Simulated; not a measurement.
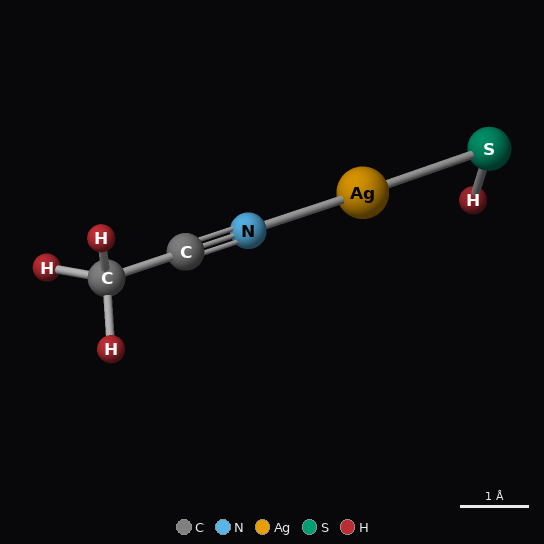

The picture shows the input geometry.

The calculation was set up as follows.

```yaml
crystal:
  periodic: [false, false, false]
  atoms:
    - {symbol: C, position_ang: [-0.008605, -2.416584, 0.034619]}
    - {symbol: C, position_ang: [0.080212, -0.975763, 0.008994]}
    - {symbol: N, position_ang: [0.151752, 0.166745, -0.011370]}
    - {symbol: Ag, position_ang: [0.270714, 2.258203, -0.047999]}
    - {symbol: S, position_ang: [0.460130, 4.546460, -0.092308]}
    - {symbol: H, position_ang: [-0.580699, -2.735987, 0.907047]}
    - {symbol: H, position_ang: [0.993046, -2.846048, 0.086498]}
    - {symbol: H, position_ang: [-0.504552, -2.772553, -0.869689]}
    - {symbol: H, position_ang: [-0.862009, 4.775517, -0.015802]}
basis:
  gaussian: {orbitals: def2-SVP}
hamiltonian: {xc: {name: revPBE}}
md: {timestep: 0.5 fs, n_steps: 20, ensemble: nvt_langevin, temperature: 500, initial_velocities: maxwell_boltzmann, friction: 0.01, seed: 485}
```

Command:

```sh
dft run in.yaml --threads 4 --pin off --events-out ev --progress --plain --max-ram 10444MiB
```

Output (its end):

```
mean field -18456.68424556 eV, -678.2706356344 hartree, gradient 1.1e-5 eV, S^2 0.000000; 1 other end points of the search recorded, 0 dependent functions left out
the calculation of the forces begins
reference -18456.68430897 eV, -678.2706379647 hartree; 29, 29 occupied and 82, 82 virtual orbitals, 1207 factors
md step    20: t =    10.00 fs  T =   357.2 K  F+E_penalty+E_count = -18456.68424556 eV  E_kin = 0.415515 eV  (31 SCF iters)
Total energy: -18456.68430897 eV, -678.2706379647 hartree
Atom 0 at     0.077883    -2.427008    -0.023866 Å, force     0.297823     0.831447     1.447420 eV/Å
Atom 1 at     0.141560    -0.969406     0.072146 Å, force    -0.511611     2.610930    -0.937002 eV/Å
Atom 2 at     0.119191     0.215706    -0.085736 Å, force     0.305571    -2.944136     0.755968 eV/Å
Atom 3 at     0.283301     2.249923    -0.050265 Å, force    -0.317469    -0.066993    -0.105154 eV/Å
Atom 4 at     0.413421     4.513609    -0.074649 Å, force    -0.892468     1.109699     0.060319 eV/Å
Atom 5 at    -0.582002    -2.824514     0.793940 Å, force     0.304730    -0.083773    -0.537737 eV/Å
Atom 6 at     1.116158    -2.759311     0.095440 Å, force     0.299095    -0.533889     0.238529 eV/Å
Atom 7 at    -0.228544    -2.683514    -1.023854 Å, force    -0.613860    -0.432862    -0.889367 eV/Å
Atom 8 at    -0.963522     4.865975    -0.028166 Å, force     1.128189    -0.490423    -0.032977 eV/Å
Dipole moment:    -0.201473    -2.003442     0.024965 e Å
```

Self-consistency was reached.

Time and hardware: the run behind this (9 atoms in its input) needed 21 s (wall time) on 4 threads of Arm Neoverse V2. The host was shared, so the time is rough. The program was a development build.
